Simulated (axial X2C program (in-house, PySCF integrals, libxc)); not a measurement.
## Run report: RaCa⁺, relativistic diatomic calculation

System: RaCa⁺, single determinant with Ω = 1/2.
Method: PBEsol, two-component X2C with atomic mean-field Coulomb and Gaunt terms, Ra dyall-v2z, Ca dyall-v2z (cores contracted) (axial X2C program (in-house, PySCF integrals, libxc)).

**Input file**
```
{"zs": [88, 20], "q": 1, "bas": ["dyall-v2z", "dyall-v2z"], "levels": ["PBE0", "HF", "PBEsol", "BHandHLYP"], "cc": false, "r0": 3.72, "npts": 10, "nst": 2, "ntry": 6}
```

The line is the task of a batch: nuclear charges, charge, bases, the levels to run, a first guess of the distance and further settings. This report covers PBEsol with spin-orbit coupling. The log is that of the reference distance 4.368 Å.

Hardware: 1 thread of Arm Neoverse N1, 16 GiB of memory available, shared host.

Launched within a batch (the task file carries these settings):
```bash
python <driver script> task.json out
```

**Log**
```
two-component X2C + atomic mean field  PBEsol
basis functions 194  fitting functions 1015  grid points 5810
iter        total energy     max residual
   1     -25671.890165253     1.28e+00
   2     -25671.897998663     1.24e-02
   3     -25671.898098570     4.27e-02
   4     -25671.898192014     1.35e-03
   5     -25671.898195028     3.07e-03
   6     -25671.898198269     5.34e-04
   7     -25671.898198465     4.70e-04
   8     -25671.898198631     7.14e-05
   9     -25671.898198647     3.01e-05
  10     -25671.898198655     3.21e-05
  11     -25671.898198656     4.86e-06
converged
one-electron -35321.25763189  Coulomb 9938.60335833  exact exchange 0.00000000  xc functional -476.30792901  nuclear repulsion 213.22158682  atomic mean-field constant -26.15758290
```

**The points of the curve**

```tsv
R (Å)	E (hartree)	dipole (D; origin at the first atom, positive when the second is positive)	highest filled (eV)	lowest empty (eV)
3.800	−25671.892733	6.99	−6.72	−6.12
3.975	−25671.896312	7.27	−6.74	−6.15
4.106	−25671.897700	7.48	−6.75	−6.17
4.237	−25671.898262	7.69	−6.77	−6.19
4.368	−25671.898199	7.90	−6.79	−6.22
4.521	−25671.897556	8.13	−6.81	−6.25
4.674	−25671.896492	8.35	−6.82	−6.28
4.870	−25671.894752	8.62	−6.85	−6.31
5.111	−25671.892364	8.92	−6.87	−6.36
5.460	−25671.888900	9.34	−6.90	−6.41
```

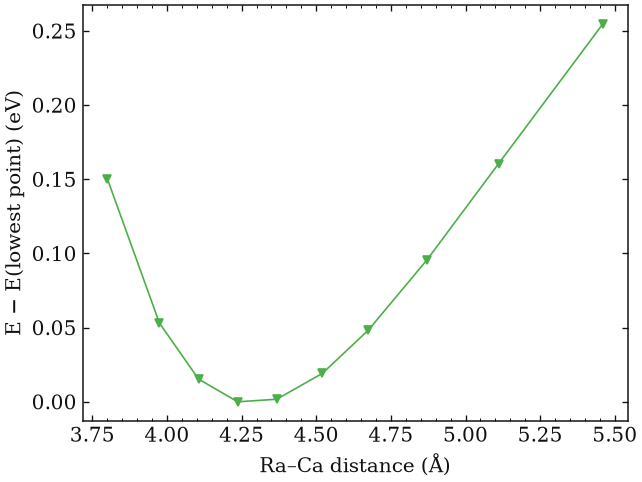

**Figure 1.** Energy at 10 bond lengths, for one set of occupations held fixed; the line joins the points. A polynomial of degree 6 through 9 points gives rₑ = 4.286 Å, ωₑ = 83.89 cm⁻¹, ωₑxₑ = 0.31 cm⁻¹ and Bₑ = 0.02703 cm⁻¹. The minimum lies 0.85 eV below Ra⁺ + Ca, each computed as one determinant at the same level.

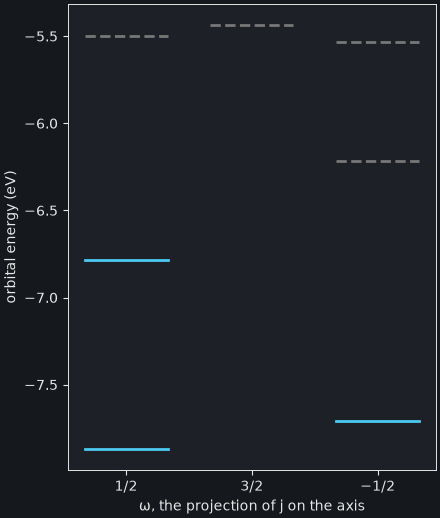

**Figure 2.** Orbital energies near the frontier at 4.37 Å, filled (solid) and empty (dashed). The highest filled spinor (1/2; 54 % Ra s, 26 % Ca s) lies at −6.79 eV, the lowest empty one (−1/2; 53 % Ra s, 28 % Ca s) at −6.22 eV.

**Key numbers**

```
                 quantity                 value
                  outcome             converged
           bond length rₑ               4.286 Å
                       ωₑ            83.89 cm⁻¹
    energy at the minimum  −25671.89830 hartree
depth below the fragments               0.85 eV
                wall time                 5.9 s
              peak memory              0.45 GiB
```
